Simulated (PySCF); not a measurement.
**CH8FNO2Si2 (SMILES OC(F)(N[SiH3])O[SiH3]): density, localisation and related maps**

```xyz
15

C     0.7898   -0.2863   -0.2750
O    -0.1567   -0.4330    0.6882
Si    0.1394   -0.1309    2.3348
N     0.1494    0.0197   -1.4907
Si   -1.5806    0.2630   -1.5993
O     1.6981    0.6538    0.1804
F     1.4959   -1.4645   -0.4278
H     0.2097    1.3293    2.6101
H     1.3795   -0.8209    2.7821
H    -1.0521   -0.7177    3.0035
H     0.6900   -0.1964   -2.3195
H    -2.3973   -0.9362   -1.2471
H    -2.0192    1.4131   -0.7584
H    -1.8055    0.5864   -3.0408
H     2.4468    0.6974   -0.4250
```

Geometry: PBE0-D3(BJ)/def2-SVP.

Computed with PBE0/pcSseg-1, SCF density, gas phase, non-relativistic (PySCF).

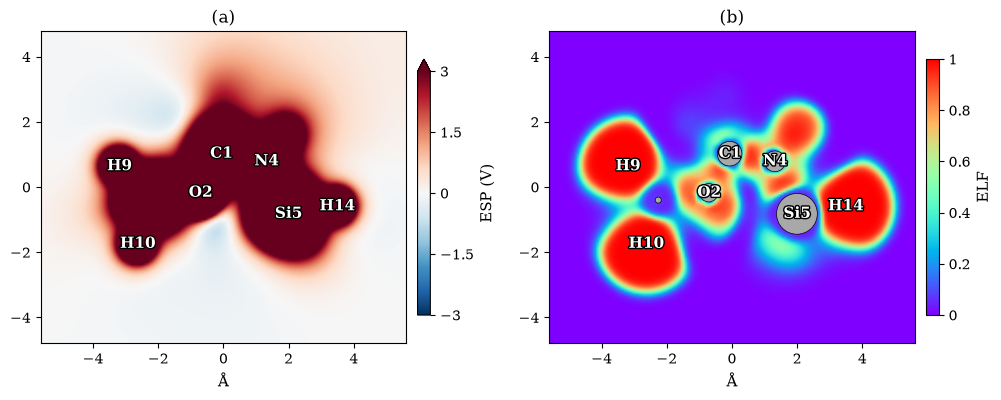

Figure 1. (a) molecular electrostatic potential; (b) electron localisation function on the plane of atoms O2, C1 and N4. Grey discs cover the atomic cores in the ELF map.

What does the map show?

Answer. Atoms in the plane: C, O, N, Si and H. C–O (1.36 Å): the ELF peaks at about 0.90 between the atoms, as expected for a polar covalent bond. C–N (1.41 Å): the ELF peaks at about 0.95 between the atoms: a covalent bond. Si–N (1.75 Å): the ELF peaks at about 0.90 between the atoms: a shared but strongly polarised pair. The ELF also peaks beside O2, away from the bonds: lone-pair regions. In this plane, outside the dense part of the molecule, the potential is most negative (−0.7 V) near O2.

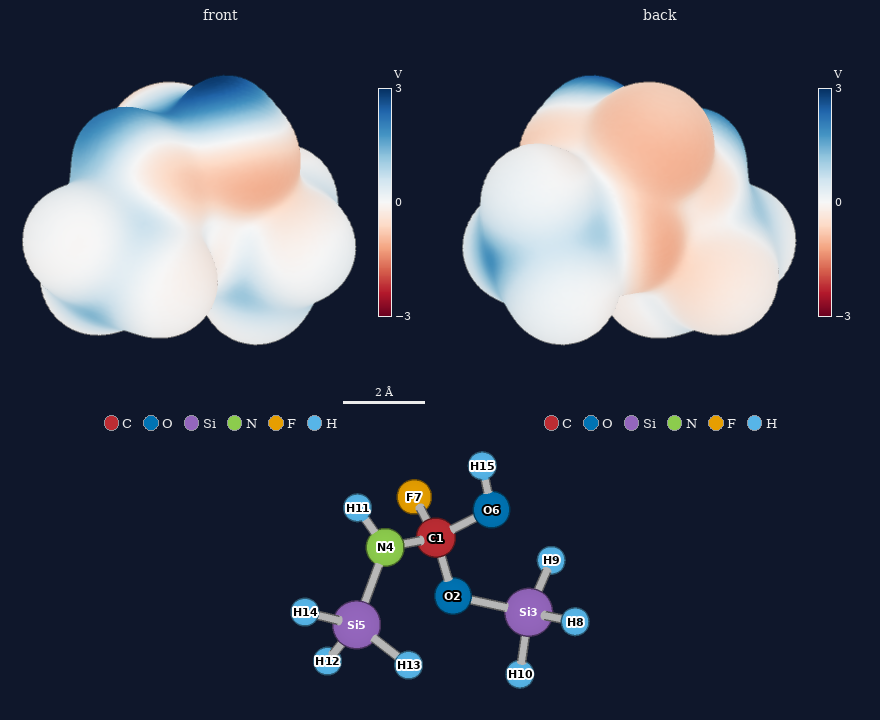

Figure 2. The molecular electrostatic potential painted on the density surface at 0.002 e/bohr³, seen from the front and from behind; the colour scale runs from red (negative) to blue (positive). The bare structure is drawn below in the same view.

Where is the surface potential most negative and most positive?

Answer. The most negative region (about −1.0 V) lies over O2, O6 and F7, the most positive (about +2.7 V) over H15.

Run time: the PBE0/pcSseg-1 NMR shielding run behind this (15 atoms in its input) needed 47 s of wall time on one thread of Arm Neoverse N1, with a peak memory of 0.94 GiB. The host was shared, so the time is rough.
